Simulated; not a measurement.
**Run report: NaYbS2, single-point calculation (part 1 of 2)**

- system: NaYbS2 (R-3m, 4 atoms in the cell)
- method: DFT PBE+U, scalar-relativistic, plane waves, PAW, Ueff = 6 eV on Yb f, spin-polarised

It belongs to a series of runs on one base structure; here: coarse mesh, to find the state of the open shells. Figures and captions count atoms from 1; the log counts them from 0 in places.

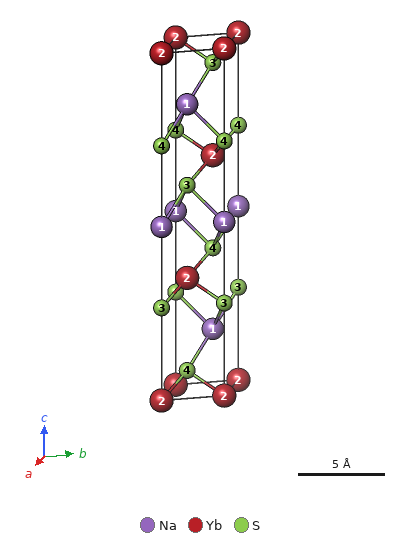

*The structure (ball-and-stick view of the cell 3 times as large as that of the calculation, set on its symmetry axes, seen slightly off an axis; atoms are numbered from 1 in the order of the input). An atom can appear more than once, as a periodic image.*

Near neighbours in the periodic cell (some may lie outside the picture): Na has 6 S at 3.04 Å; Yb has 6 S at 2.61 Å; S has 3 Na at 3.04 Å and 3 Yb at 2.61 Å.

## The input
```yaml
crystal:
  lattice:
    - [1.9146240736, 1.1054087242, 6.9508160036]
    - [-1.9146240736, 1.1054087242, 6.9508160036]
    - [0.0, -2.2108174487, 6.9508160036]
  atoms:
    - { symbol: Na, position: [0.5, 0.5, 0.5] }
    - { symbol: Yb, position: [0.0, 0.0, 0.0], spin: 1.0 }
    - { symbol: S, position: [0.2667, 0.2667, 0.2667] }
    - { symbol: S, position: [0.7333, 0.7333, 0.7333] }
basis:
  ecutwfc: 420
  ecutrho_ratio: 4
kpoints:
  mp_grid: { grid: [4, 4, 4] }
hamiltonian:
  xc: pbe
  hubbard: { sites: [{ species: Yb, l: f, u_eff: 6.0 }] }
scf:
  occupations: { method: gaussian, width: 0.05 }
output:
  forces: true
  stress: true
  eigenvalues: true
  populations: true
  hubbard: { sites: [{ species: Yb, l: f }] }
magnetization:
  spin_polarized: true
```

Launched with:
```bash
dft run input.yaml --threads 4 --pin off --max-ram 6144MiB --backend cpu --events-out ev --progress --plain --runs-dir out
```

## What the program printed
```
basis.fft_grid_basis auto: the FFT boxes are laid along the combinations [[1, 0, -1], [0, 1, -1], [0, 0, 1]] of the cell's own vectors, 3.829, 3.829 and 7.294 Å long. The dense box has 27×27×50 points. Along the cell's own vectors, as sized, it would have 50×50×50, 3.43 times as many. Of the 12 symmetry operations that the crystal satisfies within crystal.symmetry.tolerance (time reversal apart; of a slab, those that keep its plane) the dense box along the cell's own vectors carries 12, and the one as laid loses 8 of those. basis.fft_grid_basis: typed keeps the cell's own vectors: state it where this run's energies or levels are differenced outside the engine with another run's, or held beside a run that keeps those vectors.
Na: projections on atomic orbitals take those of the free atom [He] 2s2 2p6 3s1, of charge +0.00 (hamiltonian.pseudopotentials.projection_atoms); the dataset's partial waves leave at most 1.8e-8 of an orbital's norm unspanned inside its sphere
Yb: projections on atomic orbitals take those of the free atom [Kr 4d10] 4f14 5s2 5p6 5d0 6s2, of charge +0.00 (hamiltonian.pseudopotentials.projection_atoms); the dataset's partial waves leave at most 1.5e-4 of an orbital's norm unspanned inside its sphere
S: projections on atomic orbitals take those of the free atom [Ne] 3s2 3p4, of charge +0.00 (hamiltonian.pseudopotentials.projection_atoms); the dataset's partial waves leave at most 1.6e-7 of an orbital's norm unspanned inside its sphere
Engine: dft, aarch64-unknown-linux-gnu
Pseudopotentials: kind: paw
Pseudopotential: Na, paw, valence charge 9, recommended cutoff 420 eV (normal), Na.paw
Pseudopotential: Yb, paw, valence charge 24, recommended cutoff 420 eV (normal), Yb.paw
Pseudopotential: S, paw, valence charge 6, recommended cutoff 420 eV (normal), S.paw
Functional definition: PBE
  parameter kappa = 0.804
  parameter beta = 0.06672455060314922
  exchange = pbe_x(kappa = kappa, mu = beta*pi^2/3)
  correlation = pbe_c(beta = beta)
Crystal: 4 atoms, lattice volume = 88.266 Å³
Basis set: ecut = 420 eV, 1733 PW (Γ), FFT grids on a1−a3, a2−a3, a3, exchange–correlation on 54×54×100 points (8 copies of the dense FFT grid, shifted against one another)
Bands: 31, of which v1, the nominal top of the filled ones, is band 23 counted from 1 (22 counted from 0)
Symmetry: 12 space group operations
Space group: R-3m (ITA 166), of the structure as read, at distance tolerance 4.5e-5 Å
Magnetic group: BNS 166.97 (UNI 1327), of the structure as read, at distance tolerance 4.5e-5 Å
k-points: 13 of 64
Non-local potential: Na, projectors of the file, l = 0: 3, l = 1: 2, l = 2: 1
Non-local potential: Yb, projectors of the file, l = 0: 3, l = 1: 2, l = 2: 2, l = 3: 3
Non-local potential: S, projectors of the file, l = 0: 2, l = 1: 2, l = 2: 2
PAW form: soft (Blöchl's): semilocal exchange-correlation on the pseudo side does not see the compensation charge
PAW one-centre angular grid: Na, 110 points (default); XC on 64 Gauss nodes
PAW one-centre angular grid: Yb, 590 points (default); XC on 64 Gauss nodes
PAW one-centre angular grid: S, 110 points (default); XC on 64 Gauss nodes
Initial density: superposition of atomic densities (chi_scale 0.1, normalization cell, long waves kept (reshape's long-wave potential 0.23 eV rms))
Initial wavefunctions: pseudopotential atomic-orbital guess
Functional: x = pbe(κ = 0.804, μ = 0.2195149727645171), c = pbe(β = 0.06672455060314922)
iter 1 solved again at ethr=2.60e-3 eV; its pass at ethr=3.10e-3 eV (dr2=1.17e0 eV) is discarded
SCF iter   1: F=—  HF=-17090.605674 eV  |F-HF|=—  |Δ(HF+E_count)|=         —  Δρ=3.43e-2 (↑3.43e-2 ↓3.18e-2)  dr2=4.28e0  dr2_m=2.01e-3  M=1.000 μB ∫|m|=1.000 μB  β_m=0.30  ethr=2.60e-3  ⟨swp⟩=1.0  Hψ=4509  notcnv=0
preconditioner: auto → Resta (q_TF=auto, 2.439 Å⁻¹)  ε∞=4.5  [insulator: Δε(μ)=0.235 eV  Ē_g=12.557 eV  σ=0.050 eV  W_gap=1.00  n_scr=28 (ndim 8)  ℏωp=23.4 eV  f_vac=0.000  D(μ)=0.00/eV (n_scr^D=0)  ε∞_Penn≈4.5]
spin=Collinear: Resta preconditioning applied to the charge; magnetization (m = ρ↑ − ρ↓) channel mixes plain (no charge-response kernel on spin).
SCF iter   2: F=—  HF=-17090.440138 eV  |F-HF|=—  |Δ(HF+E_count)|=   1.66e-1  Δρ=1.84e-2 (↑1.84e-2 ↓1.56e-2)  dr2=1.28e0  dr2_m=4.02e-3  M=0.986 μB ∫|m|=0.986 μB  β_m=0.38  ethr=2.60e-3  ⟨swp⟩=2.5  Hψ=1675  notcnv=0
SCF iter   3: F=—  HF=-17090.502474 eV  |F-HF|=—  |Δ(HF+E_count)|=   6.23e-2  Δρ=1.39e-2 (↑1.06e-2 ↓1.39e-2)  dr2=6.34e-1  dr2_m=4.00e-3  M=1.000 μB ∫|m|=1.001 μB  β_m=0.45  ethr=2.60e-3  ⟨swp⟩=2.1  Hψ=1154  notcnv=0
SCF iter   4: F=—  HF=-17090.649101 eV  |F-HF|=—  |Δ(HF+E_count)|=   1.47e-1  Δρ=3.71e-3 (↑3.71e-3 ↓3.58e-3)  dr2=2.90e-2  dr2_m=1.71e-3  M=1.000 μB ∫|m|=1.006 μB  β_m=0.59  ethr=1.41e-3  ⟨swp⟩=3.3  Hψ=1810  notcnv=0  defer=2
SCF iter   5: F=—  HF=-17090.660062 eV  |F-HF|=—  |Δ(HF+E_count)|=   1.10e-2  Δρ=1.22e-3 (↑1.21e-3 ↓1.22e-3)  dr2=5.64e-3  dr2_m=2.69e-6  M=1.000 μB ∫|m|=1.000 μB  β_m=0.80  ethr=6.44e-5  ⟨swp⟩=2.4  Hψ=1837  notcnv=0
SCF iter   6: F=—  HF=-17090.665805 eV  |F-HF|=—  |Δ(HF+E_count)|=   5.74e-3  Δρ=1.32e-3 (↑4.46e-4 ↓1.32e-3)  dr2=3.38e-3  dr2_m=2.93e-4  M=1.000 μB ∫|m|=1.000 μB  β_m=0.88  ethr=1.25e-5  ⟨swp⟩=2.0  Hψ=1497  notcnv=0
SCF iter   7: F=—  HF=-17090.667499 eV  |F-HF|=—  |Δ(HF+E_count)|=   1.69e-3  Δρ=4.06e-4 (↑2.45e-4 ↓4.06e-4)  dr2=3.81e-4  dr2_m=4.95e-5  M=1.000 μB ∫|m|=1.000 μB  β_m=0.94  ethr=7.50e-6  ⟨swp⟩=2.5  Hψ=1215  notcnv=0
SCF iter   8: F=—  HF=-17090.667825 eV  |F-HF|=—  |Δ(HF+E_count)|=   3.25e-4  Δρ=2.94e-4 (↑7.64e-5 ↓2.94e-4)  dr2=1.30e-4  dr2_m=2.21e-5  M=1.000 μB ∫|m|=1.000 μB  β_m=0.97  ethr=8.47e-7  ⟨swp⟩=2.6  Hψ=1406  notcnv=0
SCF iter   9: F=—  HF=-17089.637450 eV  |F-HF|=—  |Δ(HF+E_count)|=         —  Δρ=9.88e-2 (↑6.03e-2 ↓9.88e-2)  dr2=1.67e0  dr2_m=5.09e0  M=-0.750 μB ∫|m|=0.750 μB  β_m=0.97  ethr=2.89e-7  ⟨swp⟩=2.0  Hψ=1352  notcnv=0
Mixer restart at iter 9: flushing history
SCF iter  10: F=—  HF=-17091.967636 eV  |F-HF|=—  |Δ(HF+E_count)|=    2.33e0  Δρ=3.76e-2 (↑3.76e-2 ↓1.71e-2)  dr2=2.03e0  dr2_m=1.02e-1  M=-1.000 μB ∫|m|=1.006 μB  β_m=0.96  ethr=2.89e-7  ⟨swp⟩=8.2  Hψ=4644  notcnv=0
SCF iter  11: F=—  HF=-17099.049464 eV  |F-HF|=—  |Δ(HF+E_count)|=    7.08e0  Δρ=9.45e-2 (↑9.45e-2 ↓3.54e-2)  dr2=1.26e1  dr2_m=7.37e-1  M=-0.486 μB ∫|m|=0.497 μB  β_m=0.62  ethr=2.89e-7  ⟨swp⟩=6.4  Hψ=4480  notcnv=0  recentre
SCF iter  12: F=—  HF=-17090.255331 eV  |F-HF|=—  |Δ(HF+E_count)|=    8.79e0  Δρ=1.52e-2 (↑1.52e-2 ↓3.59e-3)  dr2=3.05e-1  dr2_m=2.90e-2  M=-0.750 μB ∫|m|=0.761 μB  β_m=0.81  ethr=2.89e-7  ⟨swp⟩=7.0  Hψ=4435  notcnv=0
SCF iter  13: F=—  HF=-17090.271709 eV  |F-HF|=—  |Δ(HF+E_count)|=   1.64e-2  Δρ=6.00e-3 (↑6.00e-3 ↓1.98e-3)  dr2=2.75e-2  dr2_m=1.18e-2  M=-0.750 μB ∫|m|=0.763 μB  β_m=0.90  ethr=2.89e-7  ⟨swp⟩=5.3  Hψ=3663  notcnv=0
SCF iter  14: F=—  HF=-17090.278695 eV  |F-HF|=—  |Δ(HF+E_count)|=   6.99e-3  Δρ=2.79e-3 (↑2.17e-3 ↓2.79e-3)  dr2=1.65e-2  dr2_m=2.75e-4  M=-0.746 μB ∫|m|=0.759 μB  β_m=0.95  ethr=2.89e-7  ⟨swp⟩=5.8  Hψ=3450  notcnv=0
SCF iter  15: F=—  HF=-17090.276483 eV  |F-HF|=—  |Δ(HF+E_count)|=   2.21e-3  Δρ=1.41e-3 (↑1.35e-3 ↓1.41e-3)  dr2=5.09e-3  dr2_m=5.75e-5  M=-0.742 μB ∫|m|=0.754 μB  β_m=0.89  ethr=2.89e-7  ⟨swp⟩=3.0  Hψ=1807  notcnv=0
SCF iter  16: F=—  HF=-17090.271077 eV  |F-HF|=—  |Δ(HF+E_count)|=   5.41e-3  Δρ=1.53e-3 (↑1.07e-3 ↓1.53e-3)  dr2=1.99e-4  dr2_m=1.35e-3  M=-0.705 μB ∫|m|=0.717 μB  β_m=0.94  ethr=2.89e-7  ⟨swp⟩=3.5  Hψ=1868  notcnv=0
SCF iter  17: F=—  HF=-17090.271172 eV  |F-HF|=—  |Δ(HF+E_count)|=   9.47e-5  Δρ=1.89e-4 (↑1.89e-4 ↓9.50e-5)  dr2=2.16e-5  dr2_m=1.46e-5  M=-0.701 μB ∫|m|=0.712 μB  β_m=0.97  ethr=2.89e-7  ⟨swp⟩=2.3  Hψ=1484  notcnv=0
Initial density: handed on by an earlier stage of this run
```

Cost: a run of the PBE+U single point behind this (4 atoms in its input) took 15 s of wall time on 4 threads of Arm Neoverse V1, with a peak memory of 0.44 GiB. The host was shared, and the program was a development build.
